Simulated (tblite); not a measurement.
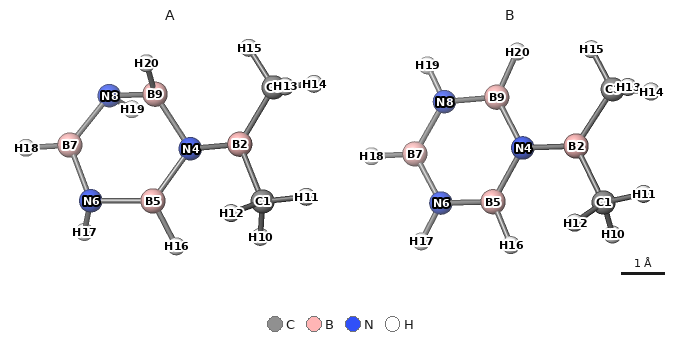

Two geometries of C$_{2}$H$_{11}$B$_{4}$N$_{3}$, drawn at one scale. One is the start of a relaxation, the other its converged end. A ball-and-stick model, seen at a tilt.

Theory: GFN2-xTB geometry optimisation, gas phase (tblite). 

Which geometry has the lower energy?

Structure B is the relaxed one. H19 moves most after the best rigid fit: 1.63 Å. Largest moves by element: H 1.63 Å, N 0.47 Å, B 0.43 Å, C 0.07 Å. Near-neighbour distances that change, for instance: B7–N8 1.530 → 1.415 Å, N6–B7 1.512 → 1.415 Å, B5–N6 1.505 → 1.414 Å, N4–B9 1.519 → 1.444 Å. Bond angles that change, for instance: B7–N8–B9 104.0° → 123.8°, B9–N8–H19 104.2° → 117.8°, B7–N6–H17 105.4° → 118.6°. The energy falls by 352.8 kJ/mol in 89 geometry steps.

The GFN2-xTB geometry optimisation behind this (20 atoms in its input) needed 1.9 s on one thread of Intel Xeon at 2.5 GHz, with a peak memory of 0.18 GiB. The host was shared with other jobs.
